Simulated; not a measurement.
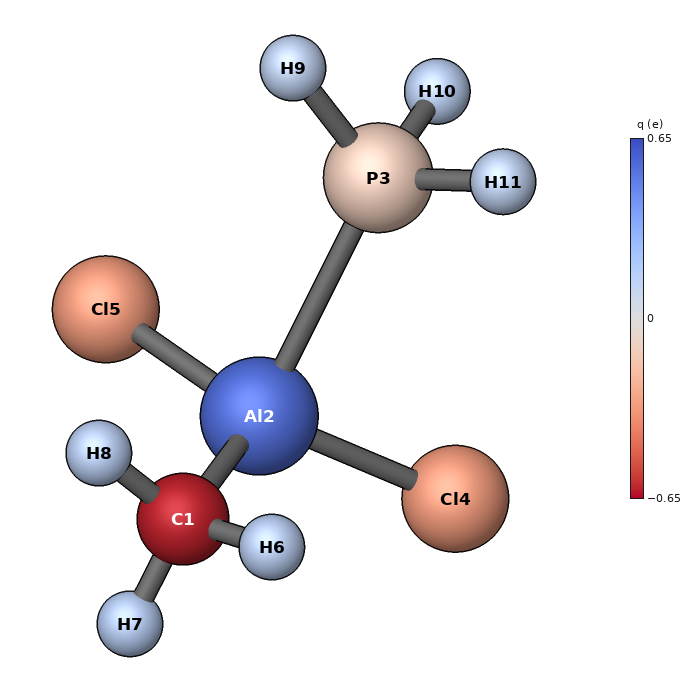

Atoms are coloured by their Mulliken charges. Computed geometry: PBE0-D4/def2-TZVP optimisation. Properties computed with RKS PBE0-D4/def2-TZVP.

List the Mulliken charges.

```tsv
atom	value (e)
C1	−0.61
Al2	0.54
P3	−0.11
Cl4	−0.31
Cl5	−0.31
H6	0.14
H7	0.15
H8	0.14
H9	0.12
H10	0.14
H11	0.12
```

Mulliken values depend strongly on the basis set and can even reverse the polarity of a bond.

Timing: the PBE0-D4/def2-TZVP relaxation behind this (11 atoms in its input) needed 37 s on 4 threads of Arm Neoverse V2. The host was shared, so the time is rough. The program was a development build.
